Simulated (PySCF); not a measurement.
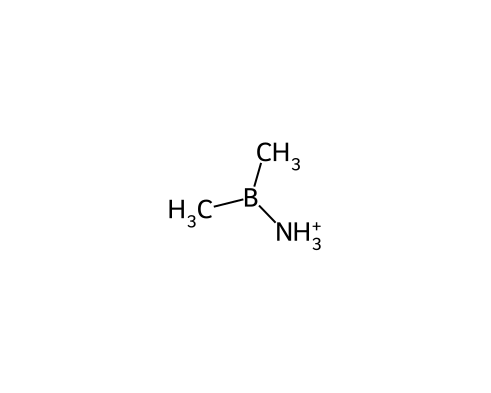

Figure made from data computed with PySCF.

2D structure. Charge +1, singlet.

**Give its SMILES.**

CB(C)[NH3+]

**Give the formula, hydrogens included.**

C2H9BN, charge +1.

Cost: the PBE0-D3(BJ)/def2-SVP geometry optimisation behind this (13 atoms in its input) needed 13 s (wall time) on one thread (processor not recorded).
